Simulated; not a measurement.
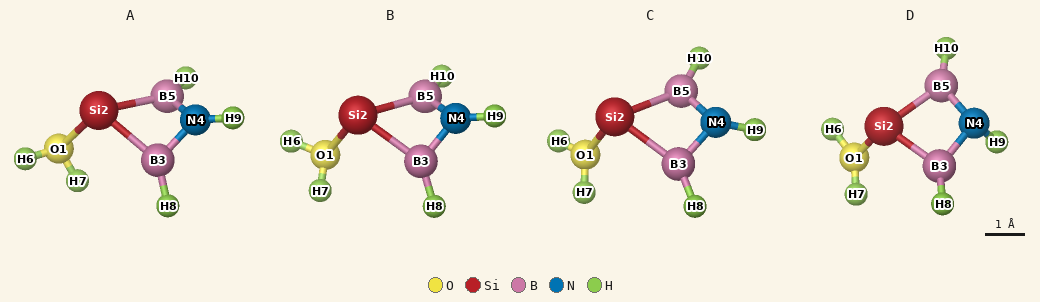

4 geometries from one relaxation of B2SiNH5O, in shuffled order. A ball-and-stick model, seen at a tilt.

The run was meant to prepare an end point of a later path (hydrogen shift) calculation, from a guessed geometry; whether the relaxed structure still is that end point isn't judged here.

These are results of RKS PBE-D4/def2-SVP, not measurements. (no spin polarisation; force threshold 0.02 eV/Å; at most 50 steps)

Put them in the order of the run, from the start to the converged end.

Answer. D, C, B, A. They are steps 0, 4, 8, 27, at +108.4 kcal/mol, +19.6 kcal/mol, +1.37 kcal/mol relative to the last. Over 22 accepted moves (27 points after the start) the energy falls by 108.4 kcal/mol. Largest force component: 3.5 eV/Å at the start, 0.0058 eV/Å at the end. The line search rejected the trial steps at points 12, 17, 19, 24, 26 of the run, counted from 0. The forces were under the threshold at step 20 (counted from 0), but the run went on from there. The largest move after the best rigid fit is that of H9, 1.47 Å. Largest moves by element: H 1.47 Å, Si 0.49 Å, O 0.48 Å, B 0.33 Å, N 0.20 Å. Among the contacts that change: O1–Si2 1.687 → 2.151 Å, B3–B5 2.441 → 1.995 Å, Si2–B3 1.910 → 2.021 Å, Si2–B5 1.917 → 2.020 Å. Among the angles between lasting bonds that change: H6–O1–H7 145.6° → 105.2°, B3–N4–H9 102.1° → 133.5°, B3–Si2–B5 79.3° → 59.2°. Among other motions, torsion angles change about Si2–B3 by about 30°, Si2–B5 by about 25°.

Run time: the PBE-D4/def2-SVP relaxation behind this (10 atoms in its input) took 31 s of wall time on 2 threads of AMD EPYC 9R14 (Zen 4), with a peak memory of 0.19 GiB. Launch command: `dft run input.yaml --threads 2 --pin off --max-ram 3072MiB --backend cpu --events-out ev --progress --plain --runs-dir out`. The host was shared with other jobs. The program was a development build.
